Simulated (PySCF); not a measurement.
## Frequency calculation of H$_{5}$OF$_{3}$

System: H$_{5}$OF$_{3}$, SMILES O.F.F.F.
Method: PBE0-D3(BJ)/def2-SVPD harmonic vibrations by differences of gradients, gas phase (PySCF 2.14.0).

The geometry comes from this level: PBE0-D3(BJ)/def2-TZVPD.

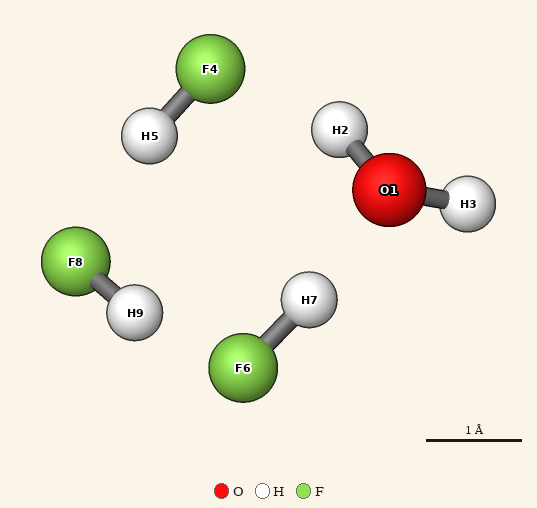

The input geometry (ball-and-stick view, seen at a tilt; atoms are numbered from 1 in the order of the input).

### Input
```
{"job": {"kind": "irdft", "xc": "PBE0", "basis": "def2-SVPD", "disp": "d3bj", "grid": 2}, "charge": 0, "multiplicity": 1, "parts": [{"atoms": "0-2", "charge": 0, "multiplicity": 1}, {"atoms": "3-4", "charge": 0, "multiplicity": 1}, {"atoms": "5-6", "charge": 0, "multiplicity": 1}, {"atoms": "7-8", "charge": 0, "multiplicity": 1}]}
O      0.388225     0.489586    -0.336527
H      0.912265    -0.219859     0.088594
H     -0.179729     0.067950    -0.987403
F      2.323925    -1.091105     0.638704
H      3.047909    -0.544474     0.338180
F      2.151831     1.924387    -1.186105
H      1.366910     1.388619    -0.880541
F      3.953391     0.549170    -0.292659
H      3.326866     1.172527    -0.686785
```

The first line tells a small driver script what to run in PySCF; the rest is the geometry in Å.

Hardware: 1 CPU thread, shared host.

Launch command:
```bash
OMP_NUM_THREADS=1 python <driver script> task.json out
```

### Output
```
coarse grid: 7448 points
cycle   1  E = -377.0340551295  dE = -8.744e-02  |g| = 8.233e-01  |ddm| = 2.378e+00
cycle   2  E = -376.9686566213  dE =  6.540e-02  |g| = 1.046e+00  |ddm| = 1.201e+00
cycle   3  E = -377.1464304001  dE = -1.778e-01  |g| = 4.483e-02  |ddm| = 6.451e-01
cycle   4  E = -377.1467199777  dE = -2.896e-04  |g| = 1.949e-02  |ddm| = 3.729e-02
cycle   5  E = -377.1467749647  dE = -5.499e-05  |g| = 6.608e-03  |ddm| = 1.541e-02
cycle   6  E = -377.1467822734  dE = -7.309e-06  |g| = 7.477e-04  |ddm| = 4.350e-03
final grid: 72880 points
cycle   7  E = -377.1910051974  dE = -6.414e-05  |g| = 3.393e-03  |ddm| = 6.233e-02
cycle   8  E = -377.1910035922  dE =  1.605e-06  |g| = 4.668e-03  |ddm| = 5.083e-03
cycle   9  E = -377.1910071903  dE = -3.598e-06  |g| = 3.173e-04  |ddm| = 2.824e-03
cycle  10  E = -377.1910072037  dE = -1.339e-08  |g| = 1.696e-04  |ddm| = 2.972e-04
cycle  11  E = -377.1910072080  dE = -4.271e-09  |g| = 3.826e-05  |ddm| = 1.116e-04
cycle  12  E = -377.1910072082  dE = -2.301e-10  |g| = 6.034e-06  |ddm| = 2.814e-05
```

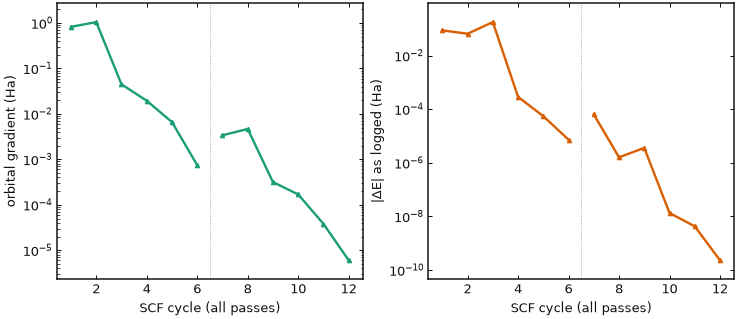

Convergence of the self-consistent field: orbital gradient and size of the energy change against the SCF cycle. The dotted line marks the change from a coarse to the final integration grid. The first 6 cycles use a coarse grid, the final grid takes over at cycle 7, and the field converges after 12 cycles in all.

```
converged SCF energy = -377.1910072082

mode    cm-1     km/mol
  1      54.9      4.59
  2     100.9      0.29
  3     211.1      4.92
  4     271.9     16.79
  5     289.1    107.11
  6     332.6     62.17
  7     403.4     22.38
  8     452.8     77.77
  9     686.7     73.03
 10     773.0     33.58
 11     869.0    129.01
 12     885.3    201.76
 13    1035.6    258.61
 14    1099.9    177.91
 15    1336.5     95.81
 16    1613.1     46.08
 17    2593.0   1797.57
 18    3200.9   1395.93
 19    3448.2   1204.88
 20    3606.4    525.31
 21    3935.1    128.42
```

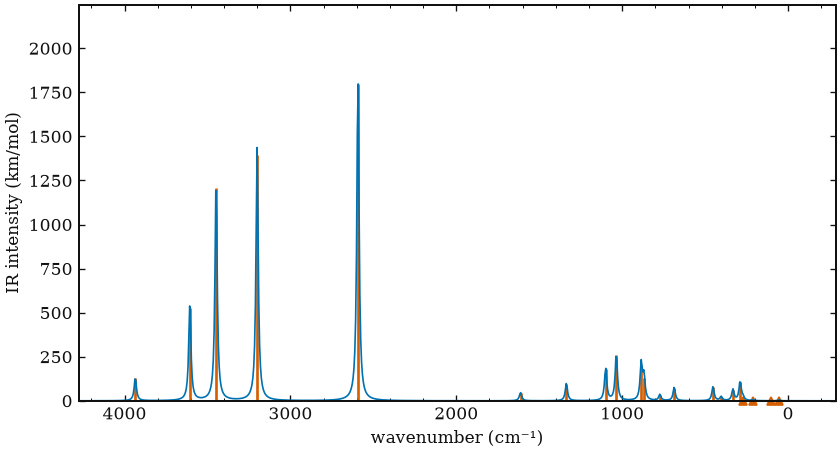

Harmonic infrared spectrum, unscaled: sticks (degenerate modes added up, dark ones marked on the axis) with a Lorentzian envelope of 16 cm⁻¹ full width, scaled to the tallest stick. 21 modes from 55 to 3935 cm⁻¹, none imaginary. The strongest line is at 2593 cm⁻¹ (1798 km/mol).

### Summary

- outcome: converged
- total energy: −377.191007 hartree
- wall time: 8.1 min
- peak memory: 0.62 GiB

Hardware: one thread of Arm Neoverse N1. The machine was shared with other jobs.
